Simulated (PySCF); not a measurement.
# Geometry relaxation of C₂H₈O₂Si

C₂H₈O₂Si, SMILES C[Si](C)(O)O, computed with PBE0-D3(BJ)/def2-SVP geometry optimisation from a GFN2-xTB Hessian, gas phase (PySCF 2.14.0).

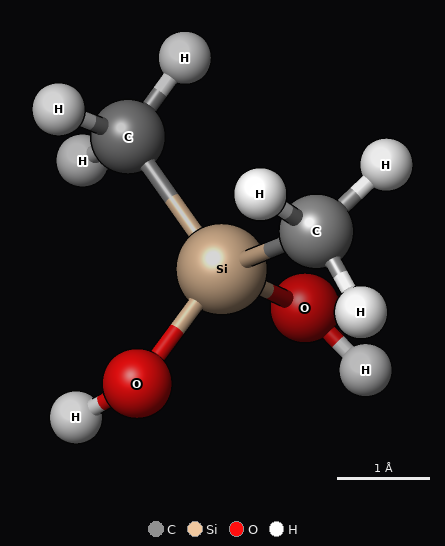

Fig. 1: The starting structure (ball-and-stick view, seen at a tilt).

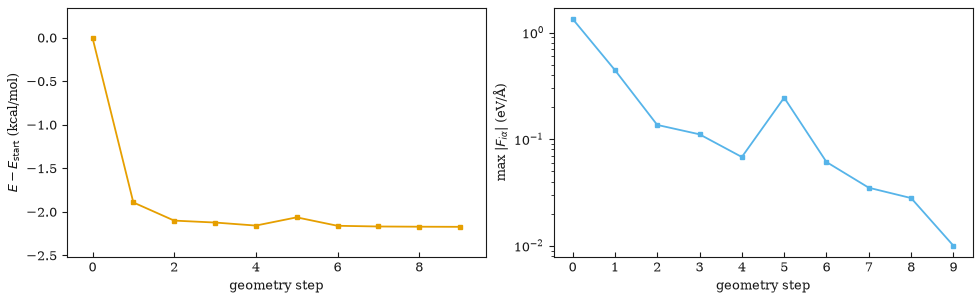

Fig. 2: Progress of the relaxation, step by step (steps are counted from 0).

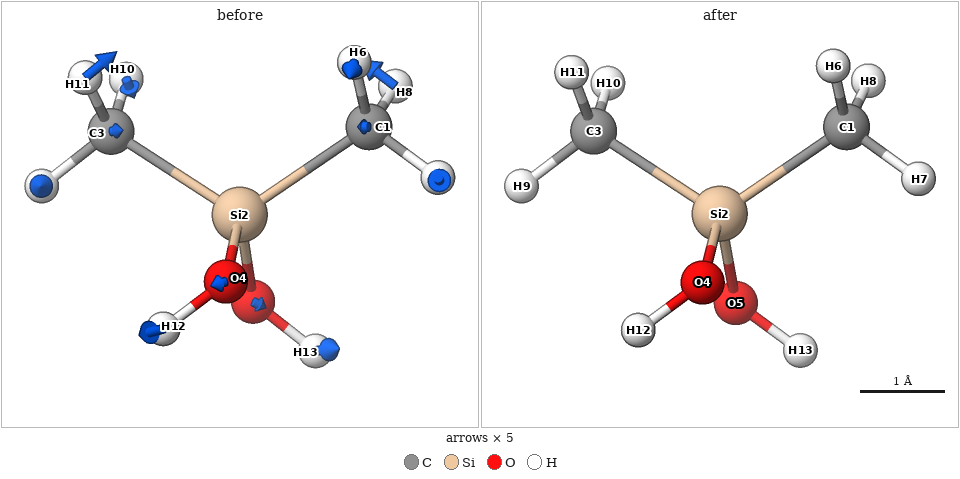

Fig. 3: Before (left) and after (right) the relaxation, at one scale (ball-and-stick view, seen at a tilt). The blue arrows give the displacements, magnified 5 times. The largest moves after the best rigid fit, 0.11 Å, are those of H8, H12 and H13. By element the largest moves are H 0.11 Å, O 0.05 Å, C 0.04 Å, Si 0.01 Å. Among the contacts that change: C1–Si2 1.895 → 1.862 Å, Si2–O4 1.639 → 1.671 Å, C1–H6 1.084 → 1.101 Å, C1–H7 1.086 → 1.101 Å. Among the angles that change: Si2–O4–H12 120.7° → 115.5°, Si2–O5–H13 120.7° → 115.6°. The energy falls by 2.17 kcal/mol in 9 geometry steps. Largest force component: 1.3 eV/Å at the start, 0.01 eV/Å at the end. (Atoms are counted from 1 in the order of the input.)

The input that produced these results follows, with the program's output.

### Input
```
{"job": {"kind": "geom", "xc": "PBE0", "basis": "def2-SVP", "d3": "d3bj", "grid": 1, "maxiter": 40}, "charge": 0, "multiplicity": 1}
C     -1.006087     1.267180    -0.606084
Si    -0.116534    -0.325628    -0.092314
C      1.442944    -0.042312     0.947267
O      0.199370    -1.053217    -1.526203
O     -1.035151    -1.285075     0.867327
H     -0.336224     1.944174    -1.123836
H     -1.832680     1.053901    -1.277046
H     -1.403767     1.791396     0.257064
H      1.858439    -0.983490     1.294615
H      1.229042     0.559195     1.823425
H      2.209686     0.469345     0.374102
H      0.704145    -1.861519    -1.560664
H     -1.917572    -1.533465     0.604618
```

The first line tells a small driver script what to run in PySCF; the rest is the geometry in Å.

Run as:
```bash
OMP_NUM_THREADS=1 python <driver script> task.json out
```

### Log
```
step      E/eV     max force
  0    -14161.99383   1.4782
  1    -14162.07583   0.5049
  2    -14162.08487   0.1541
  3    -14162.08583   0.1313
  4    -14162.08734   0.0798
  5    -14162.08325   0.2737
  6    -14162.08745   0.0645
  7    -14162.08780   0.0389
  8    -14162.08791   0.0305
  9    -14162.08797   0.0128
```

### Trajectory as extended XYZ (Å, eV, eV/Å), 10 frames, from step=0 to step=9
```
13
Properties=species:S:1:pos:R:3:forces:R:3 step=0 energy=-14161.99383
C    -1.0061    1.2672   -0.6061    0.4260  -0.8360   0.4480
Si   -0.1165   -0.3256   -0.0923    0.4820   1.3450   0.3790
C     1.4429   -0.0423    0.9473   -0.7690  -0.0980  -0.7090
O     0.1994   -1.0532   -1.5262    0.0550  -0.1030  -0.9060
O    -1.0352   -1.2851    0.8673   -0.2320  -0.4470   0.7340
H    -0.3362    1.9442   -1.1238    0.4230   0.3180  -0.2920
H    -1.8327    1.0539   -1.2770   -0.3990  -0.1810  -0.3400
H    -1.4038    1.7914    0.2571   -0.1900   0.2510   0.4710
H     1.8584   -0.9835    1.2946    0.1460  -0.5110   0.1470
H     1.2290    0.5592    1.8234   -0.1950   0.3230   0.4750
H     2.2097    0.4693    0.3741    0.3700   0.2700  -0.3190
H     0.7041   -1.8615   -1.5607    0.1900  -0.2940   0.0950
H    -1.9176   -1.5335    0.6046   -0.3090  -0.0370  -0.1840
13
Properties=species:S:1:pos:R:3:forces:R:3 step=1 energy=-14162.07583
C    -0.9873    1.2575   -0.5707   -0.0980   0.1520  -0.1520
Si   -0.1100   -0.3191   -0.0972   -0.0290  -0.0880  -0.0060
C     1.4249   -0.0202    0.9192    0.0700  -0.0120   0.1370
O     0.2612   -1.0913   -1.5381    0.1490  -0.3060   0.1370
O    -1.0926   -1.2935    0.8479   -0.1950  -0.0180  -0.1720
H    -0.3346    1.8973   -1.1974   -0.1440  -0.1260   0.1300
H    -1.9046    1.0454   -1.1580    0.2190   0.0560   0.1370
H    -1.2812    1.8395    0.3259    0.0790  -0.1650  -0.1900
H     1.9030   -0.9743    1.2097   -0.0650   0.1260  -0.0420
H     1.1804    0.5211    1.8519    0.0250  -0.0770  -0.1260
H     2.1682    0.5790    0.3622   -0.1300  -0.0890   0.0450
H     0.7291   -1.9374   -1.4458   -0.2370   0.4450  -0.0270
H    -1.9609   -1.5034    0.4727    0.3550   0.1010   0.1290
13
Properties=species:S:1:pos:R:3:forces:R:3 step=2 energy=-14162.08487
C    -0.9898    1.2512   -0.5792    0.0040   0.0110  -0.0180
Si   -0.1198   -0.3181   -0.0853   -0.0460  -0.1360  -0.0560
C     1.4277   -0.0333    0.9072    0.0730  -0.0080   0.0650
O     0.2044   -1.0937   -1.5341    0.0020   0.0800   0.0810
O    -1.0795   -1.2754    0.8972    0.0780   0.0660  -0.0520
H    -0.3004    1.9408   -1.0887    0.0350   0.0020  -0.0170
H    -1.8134    1.0411   -1.2769   -0.0530  -0.0240  -0.0280
H    -1.4055    1.7712    0.2951   -0.0140   0.0170   0.0630
H     1.8816   -0.9898    1.2166   -0.0240   0.0400  -0.0150
H     1.2039    0.5341    1.8258    0.0010  -0.0260  -0.0430
H     2.1774    0.5316    0.3302   -0.0360  -0.0170   0.0110
H     0.7622   -1.8749   -1.4806   -0.0200  -0.0060   0.0300
H    -1.9532   -1.4844    0.5550   -0.0010   0.0000  -0.0190
13
Properties=species:S:1:pos:R:3:forces:R:3 step=3 energy=-14162.08583
C    -0.9962    1.2513   -0.5744    0.0200  -0.0260   0.0340
Si   -0.1083   -0.3139   -0.0941    0.0120   0.0260   0.0170
C     1.4269   -0.0313    0.9209   -0.0440   0.0140  -0.0430
O     0.2393   -1.0564   -1.5489   -0.0620   0.0750  -0.0300
O    -1.0567   -1.2987    0.8647    0.0150  -0.0040   0.0210
H    -0.3268    1.9237   -1.1308    0.0250   0.0230  -0.0210
H    -1.8567    1.0329   -1.2244   -0.0310  -0.0140  -0.0210
H    -1.3625    1.7882    0.3126   -0.0080   0.0200   0.0320
H     1.8376   -0.9838    1.2852    0.0220  -0.0630   0.0100
H     1.2055    0.5880    1.8018   -0.0220   0.0320   0.0510
H     2.2034    0.4764    0.3322    0.0480   0.0380  -0.0340
H     0.7250   -1.8815   -1.4912    0.0690  -0.1110   0.0130
H    -1.9350   -1.4945    0.5287   -0.0450  -0.0110  -0.0290
13
Properties=species:S:1:pos:R:3:forces:R:3 step=4 energy=-14162.08734
C    -0.9903    1.2541   -0.5760    0.0130  -0.0270   0.0150
Si   -0.1096   -0.3149   -0.0934    0.0190   0.0580   0.0210
C     1.4266   -0.0263    0.9192   -0.0320   0.0000  -0.0270
O     0.2369   -1.0713   -1.5410    0.0290  -0.0680  -0.0300
O    -1.0664   -1.2913    0.8648   -0.0390  -0.0290   0.0180
H    -0.3197    1.9211   -1.1382    0.0120   0.0150  -0.0140
H    -1.8568    1.0384   -1.2199   -0.0150  -0.0030  -0.0080
H    -1.3476    1.7949    0.3132   -0.0020   0.0090   0.0100
H     1.8686   -0.9805    1.2438    0.0140  -0.0230   0.0060
H     1.1941    0.5540    1.8246   -0.0070   0.0110   0.0240
H     2.1829    0.5257    0.3418    0.0150   0.0130  -0.0090
H     0.7132   -1.9044   -1.4677   -0.0170   0.0410  -0.0090
H    -1.9363   -1.4990    0.5110    0.0100   0.0020   0.0030
13
Properties=species:S:1:pos:R:3:forces:R:3 step=5 energy=-14162.08325
C    -0.9800    1.2559   -0.5875   -0.0400   0.0860  -0.0180
Si   -0.1157   -0.3164   -0.0881    0.0040   0.0260  -0.0140
C     1.4199   -0.0270    0.9238    0.1830   0.0290   0.1090
O     0.2242   -1.0919   -1.5280   -0.0130   0.0630  -0.0300
O    -1.0847   -1.2752    0.8761   -0.0500  -0.0230   0.0070
H    -0.3159    1.8896   -1.2024   -0.0880  -0.0720   0.0720
H    -1.8821    1.0375   -1.1871    0.0940   0.0410   0.0630
H    -1.2865    1.8350    0.3020    0.0250  -0.0600  -0.1140
H     1.9215   -0.9868    1.1650   -0.1030   0.2450  -0.0360
H     1.1650    0.4694    1.8820    0.0860  -0.1170  -0.2200
H     2.1392    0.6151    0.3764   -0.1590  -0.1620   0.1530
H     0.7336   -1.9026   -1.4544    0.0290  -0.0620   0.0100
H    -1.9428   -1.5021    0.5044    0.0330   0.0070   0.0180
13
Properties=species:S:1:pos:R:3:forces:R:3 step=6 energy=-14162.08745
C    -0.9890    1.2544   -0.5747   -0.0210   0.0270  -0.0190
Si   -0.1125   -0.3160   -0.0922   -0.0100  -0.0140  -0.0090
C     1.4229   -0.0274    0.9198   -0.0170  -0.0140  -0.0090
O     0.2335   -1.0774   -1.5394   -0.0210   0.0610   0.0000
O    -1.0755   -1.2901    0.8650   -0.0190   0.0000  -0.0090
H    -0.3251    1.9080   -1.1637   -0.0280  -0.0220   0.0210
H    -1.8757    1.0390   -1.1940    0.0360   0.0150   0.0260
H    -1.3188    1.8113    0.3174    0.0110  -0.0210  -0.0370
H     1.8650   -0.9812    1.2459    0.0120  -0.0230   0.0060
H     1.1905    0.5537    1.8247   -0.0090   0.0120   0.0240
H     2.1800    0.5235    0.3428    0.0150   0.0180  -0.0140
H     0.7396   -1.8909   -1.4697    0.0220  -0.0460   0.0080
H    -1.9393   -1.5063    0.5003    0.0300   0.0080   0.0120
13
Properties=species:S:1:pos:R:3:forces:R:3 step=7 energy=-14162.08780
C    -0.9886    1.2541   -0.5780    0.0030   0.0000  -0.0050
Si   -0.1119   -0.3150   -0.0924   -0.0060  -0.0310  -0.0090
C     1.4239   -0.0278    0.9192    0.0070   0.0030   0.0110
O     0.2351   -1.0775   -1.5393   -0.0090   0.0200   0.0170
O    -1.0737   -1.2876    0.8681    0.0350   0.0170   0.0000
H    -0.3222    1.9123   -1.1565    0.0030   0.0010  -0.0030
H    -1.8666    1.0389   -1.2069   -0.0060  -0.0020  -0.0030
H    -1.3296    1.8058    0.3111   -0.0020   0.0050   0.0080
H     1.8771   -0.9829    1.2288   -0.0020   0.0040  -0.0030
H     1.1883    0.5367    1.8349    0.0000  -0.0050  -0.0040
H     2.1743    0.5403    0.3484   -0.0030   0.0010   0.0020
H     0.7302   -1.8984   -1.4658    0.0020  -0.0060   0.0020
H    -1.9406   -1.4985    0.5107   -0.0220  -0.0050  -0.0120
13
Properties=species:S:1:pos:R:3:forces:R:3 step=8 energy=-14162.08791
C    -0.9872    1.2542   -0.5798   -0.0010   0.0020   0.0050
Si   -0.1108   -0.3149   -0.0925    0.0030   0.0110   0.0040
C     1.4233   -0.0269    0.9220    0.0040   0.0050   0.0000
O     0.2368   -1.0748   -1.5395    0.0120  -0.0280   0.0000
O    -1.0720   -1.2881    0.8668    0.0040  -0.0020   0.0010
H    -0.3235    1.9067   -1.1681   -0.0020  -0.0020   0.0010
H    -1.8718    1.0379   -1.1995    0.0030   0.0000   0.0020
H    -1.3185    1.8120    0.3096    0.0000   0.0020  -0.0030
H     1.8825   -0.9819    1.2232   -0.0020   0.0070  -0.0020
H     1.1839    0.5283    1.8425    0.0010  -0.0060  -0.0070
H     2.1700    0.5510    0.3557   -0.0050  -0.0040   0.0060
H     0.7210   -1.9027   -1.4655   -0.0080   0.0180  -0.0040
H    -1.9381   -1.5003    0.5074   -0.0090  -0.0030  -0.0040
13
Properties=species:S:1:pos:R:3:forces:R:3 step=9 energy=-14162.08797
C    -0.9863    1.2545   -0.5801    0.0010  -0.0010   0.0010
Si   -0.1112   -0.3153   -0.0921    0.0030   0.0080   0.0030
C     1.4229   -0.0265    0.9222    0.0050   0.0010   0.0030
O     0.2365   -1.0774   -1.5380    0.0040  -0.0080  -0.0040
O    -1.0741   -1.2872    0.8668   -0.0080  -0.0040  -0.0020
H    -0.3237    1.9034   -1.1736   -0.0020  -0.0010   0.0010
H    -1.8741    1.0384   -1.1951    0.0010   0.0010   0.0000
H    -1.3124    1.8161    0.3088    0.0010  -0.0010  -0.0020
H     1.8874   -0.9813    1.2164   -0.0030   0.0100  -0.0020
H     1.1816    0.5212    1.8468    0.0030  -0.0060  -0.0080
H     2.1660    0.5590    0.3589   -0.0080  -0.0060   0.0080
H     0.7226   -1.9039   -1.4639   -0.0020   0.0060   0.0000
H    -1.9394   -1.5005    0.5051    0.0060   0.0010   0.0030
```

### Key numbers

| quantity | value |
| --- | --- |
| outcome | converged |
| total energy | −520.447138 hartree |
| hardware | 1 CPU thread, shared host |
| wall time | 42 s |
| peak memory | 0.46 GiB |

Hardware used: one thread of Arm Neoverse V1. The machine was shared with other jobs.
